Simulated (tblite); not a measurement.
# CH6GeN (SMILES N[CH2][GeH2]) at GFN2-xTB

Aim: the vertical doublet–quartet gap of CH6GeN at GFN2-xTB, from 2 runs. 

The calculation is run with tblite 0.8.0.

### 1 The system as given

CH6GeN has 9 atoms, charge 0, and is taken as a doublet. As SMILES, `N[CH2][GeH2]`. The shape comes from GFN2-xTB, which is rough for such elements, and wasn't checked as a minimum. This is one conformer, not always the lowest.

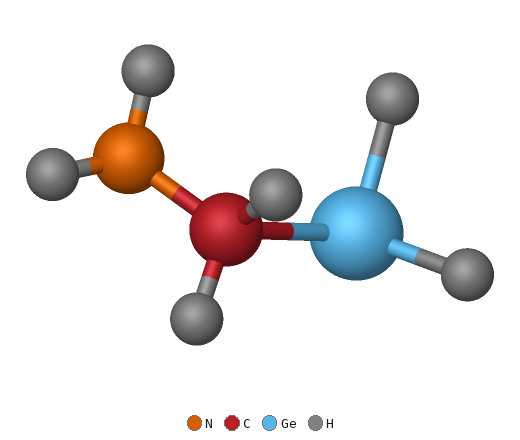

The structure, seen from a chosen angle (nitrogen orange, carbon red, germanium blue, hydrogen grey).

### 2 Energy and forces at GFN2-xTB

input.xyz

```xyz
9

N     -0.867820     0.532930    -0.999440
C      0.191710     0.556040    -0.045340
Ge    -0.153680    -0.790540     1.485530
H     -0.848480    -0.302120    -1.568950
H     -0.924980     1.357280    -1.581400
H      0.311560     1.558550     0.359420
H      1.159560     0.204710    -0.425730
H     -0.165090    -2.151570     0.693630
H      1.297220    -0.965270     2.082290
```

script.py

```python
import json
import numpy as np
from tblite.interface import Calculator
from tblite.interface import symbols_to_numbers

symbols = list(map(str, np.loadtxt("input.xyz", skiprows=2, usecols=0, dtype=str, ndmin=1)))
numbers = np.array(symbols_to_numbers(symbols))
positions = np.loadtxt("input.xyz", skiprows=2, usecols=(1, 2, 3), ndmin=2) / 0.529177210903

xtb = Calculator("GFN2-xTB", numbers, positions, charge=0, uhf=1)
xtb.set("accuracy", 0.1)
xtb.add("spin-polarization", 1.0)
wfn = xtb.singlepoint()

print(f"E(total): {wfn.get('energy'):.8f} Eh")
eps = np.atleast_2d(wfn.get("orbital-energies")) * 27.211386
occ = np.atleast_2d(wfn.get("orbital-occupations"))
filled = occ.sum(axis=0) if eps.shape[0] == 1 else occ[0]
homo = np.nonzero(filled > 0.5)[0].max()
print("  MO   occupation   energy/eV")
for i in range(max(0, homo - 4), min(eps.shape[1], homo + 5)):
    print(f"{i + 1:4d} {filled[i]:10.4f} {eps[0, i]:12.4f}")
mu = wfn.get("dipole") * 2.541746
print(f"dipole: {np.linalg.norm(mu):.4f} D, components " + " ".join(f"{c:.4f}" for c in mu))
q = wfn.get("charges")
g = wfn.get("gradient")
print("atom     charge      dE/dx        dE/dy        dE/dz   (Eh/bohr)")
for i, s in enumerate(symbols):
    print(f"{s:<2}{i + 1:<3} {q[i]:9.4f} {g[i, 0]:12.7f} {g[i, 1]:12.7f} {g[i, 2]:12.7f}")
print(f"gradient norm {np.linalg.norm(g):.6f} Eh/bohr")
out = {k: np.asarray(wfn.get(k)).tolist() for k in ("energy", "gradient", "charges", "dipole", "orbital-energies", "orbital-occupations")}
out.update(symbols=symbols, positions=(positions * 0.529177210903).tolist())
json.dump(out, open("results.json", "w"))
```

The run is started by

```sh
$ python script.py
```

The program printed:

```text
------------------------------------------------------------
  cycle        total energy    energy error   density error
------------------------------------------------------------
      1     -9.948019994287  -1.0042000E+01   2.1150918E-01
      2     -9.971125246003  -2.3105252E-02   1.2550020E-01
      3     -9.966231155792   4.8940902E-03   2.6094227E-02
      4     -9.966835191446  -6.0403565E-04   4.2006910E-02
      5     -9.972960591340  -6.1253999E-03   1.2866302E-02
      6     -9.973344645687  -3.8405435E-04   2.0207452E-03
      7     -9.973336663592   7.9820946E-06   2.3859796E-03
      8     -9.973347376132  -1.0712540E-05   8.9183792E-04
      9     -9.973350848333  -3.4722011E-06   8.4440439E-05
     10     -9.973350827888   2.0445095E-08   9.1312959E-05
     11     -9.973350863360  -3.5472267E-08   2.3796235E-05
     12     -9.973350864406  -1.0457839E-09   7.9027743E-06
     13     -9.973350864538  -1.3183410E-10   1.6145345E-06
------------------------------------------------------------

 total:                                   0.005 sec
E(total): -9.97335086 Eh
  MO   occupation   energy/eV
   6     1.0000     -13.0191
   7     1.0000     -11.6218
   8     1.0000     -11.2476
   9     1.0000     -10.3358
  10     1.0000      -9.1596
  11     0.0000      -3.7688
  12     0.0000      -3.5833
  13     0.0000      -0.4653
  14     0.0000      -0.1579
dipole: 2.7809 D, components 0.1692 1.5813 -2.2813
atom     charge      dE/dx        dE/dy        dE/dz   (Eh/bohr)
N 1     -0.2933    0.0008365    0.0004336   -0.0002953
C 2     -0.0273   -0.0003705    0.0005728   -0.0007310
Ge3      0.1356   -0.0011811    0.0001761    0.0009141
H 4      0.1513   -0.0000990    0.0000583    0.0000566
H 5      0.1474   -0.0002036   -0.0004607    0.0004488
H 6      0.0315    0.0000389   -0.0000271   -0.0000718
H 7      0.0251   -0.0000317   -0.0002442    0.0000160
H 8     -0.0851    0.0003352   -0.0003259   -0.0003408
H 9     -0.0851    0.0006752   -0.0001828    0.0000035
gradient norm 0.002366 Eh/bohr
```

It took 0.16 s on 1 thread of Intel Xeon at 2.70GHz, shared host.

### 3 The quartet

job.py

```python
import json
import numpy as np
from ase import Atom, Atoms
from tblite.ase import TBLite
from ase.units import kcal, mol as mol_
from ase.units import Debye

system = Atoms([
    Atom("N", (-0.867820, 0.532930, -0.999440)),
    Atom("C", (0.191710, 0.556040, -0.045340)),
    Atom("Ge", (-0.153680, -0.790540, 1.485530)),
    Atom("H", (-0.848480, -0.302120, -1.568950)),
    Atom("H", (-0.924980, 1.357280, -1.581400)),
    Atom("H", (0.311560, 1.558550, 0.359420)),
    Atom("H", (1.159560, 0.204710, -0.425730)),
    Atom("H", (-0.165090, -2.151570, 0.693630)),
    Atom("H", (1.297220, -0.965270, 2.082290)),
])
start = system.get_positions()

system.calc = TBLite(
    method="GFN2-xTB",
    charge=0,
    multiplicity=4,
    accuracy=0.1,
    spin_polarization=1.0,
)
print(f"E: {system.get_potential_energy() / (kcal / mol_):.6f} kcal/mol")
print(f"Dipole: {np.linalg.norm(system.get_dipole_moment()) / Debye:.4f} D")
print("Charges:", np.round(system.get_charges(), 4))
print("Forces (eV/angstrom):")
for a, F in zip(system, system.get_forces()):
    print(f"{a.symbol:<2} {F[0]:11.6f} {F[1]:11.6f} {F[2]:11.6f}")
json.dump(dict(energy=system.get_potential_energy(), forces=system.get_forces().tolist(), dipole=system.get_dipole_moment().tolist(), charges=system.get_charges().tolist(),
               symbols=system.get_chemical_symbols(), start=start.tolist(), final=system.positions.tolist()), open("results.json", "w"))
```

The run is started by

```sh
$ python job.py
```

The program printed:

```text
------------------------------------------------------------
  cycle        total energy    energy error   density error
------------------------------------------------------------
      1     -9.644553404342  -9.7385334E+00   4.5796014E-01
      2     -9.554559410859   8.9993993E-02   2.8020052E-01
      3     -9.655776598211  -1.0121719E-01   3.0173882E-01
      4     -9.710429038198  -5.4652440E-02   2.1515613E-01
      5     -9.707503456206   2.9255820E-03   1.7700459E-01
      6     -9.721239348624  -1.3735892E-02   1.0926297E-01
      7     -9.725933342202  -4.6939936E-03   4.4915621E-02
      8     -9.727023793467  -1.0904513E-03   4.5154521E-02
      9     -9.727393224261  -3.6943079E-04   2.6897754E-02
     10     -9.726879397864   5.1382640E-04   2.7458389E-02
     11     -9.727273790495  -3.9439263E-04   1.7516999E-02
     12     -9.727277557078  -3.7665836E-06   1.7474902E-02
     13     -9.727371872464  -9.4315385E-05   1.5079516E-02
     14     -9.727534479960  -1.6260750E-04   1.1420816E-02
     15     -9.727600654851  -6.6174891E-05   9.3881849E-03
     16     -9.727708045305  -1.0739045E-04   4.2399844E-03
     17     -9.727733665162  -2.5619856E-05   1.4425174E-03
     18     -9.727737085412  -3.4202500E-06   2.2421949E-04
     19     -9.727737123763  -3.8351763E-08   1.9080439E-04
     20     -9.727737176995  -5.3231529E-08   3.0596083E-05
     21     -9.727737178309  -1.3141754E-09   5.4109856E-06
     22     -9.727737178315  -5.8406613E-12   5.0227893E-06
     23     -9.727737178341  -2.5927704E-11   6.9362170E-07
------------------------------------------------------------

 total:                                   0.008 sec
E: -6104.247239 kcal/mol
Dipole: 4.7348 D
Charges: [-0.2583 -0.0105  0.0004  0.1634  0.1574  0.0303  0.0143 -0.04   -0.0571]
Forces (eV/angstrom):
N     0.815719   -0.118043    0.080895
C     0.336682    0.898432   -2.086847
Ge   -3.082690    1.824227    3.269394
H    -0.078681   -0.114377    0.000199
H    -0.339997    0.327327   -0.077935
H    -0.153004   -0.218553    0.086245
H    -0.198141   -0.108074    0.075820
H     0.839039   -1.625238   -1.553817
H     1.861073   -0.865700    0.206047
```

It took 0.2 s on 1 thread of Intel Xeon at 2.70GHz, shared host.

### 4 What came out

At GFN2-xTB:

```
                                        quantity        value
                           doublet: total energy  -9.97335 Eh
                          doublet: dipole moment       2.78 D
                   doublet: HOMO energy (α spin)     -9.16 eV
                   doublet: LUMO energy (α spin)     -3.77 eV
               doublet: largest force on an atom   0.077 eV/Å
                           quartet: total energy  -9.72774 Eh
                          quartet: dipole moment       4.73 D
               quartet: largest force on an atom   4.850 eV/Å
vertical energy of the quartet above the doublet     6.683 eV
```

**Reading.** At this shape the quartet lies 6.68 eV (645 kJ/mol) above the doublet. Mulliken charges (doublet) run from -0.29 on N1 to +0.15 on H4. Mulliken charges (quartet) run from -0.26 on N1 to +0.16 on H4.
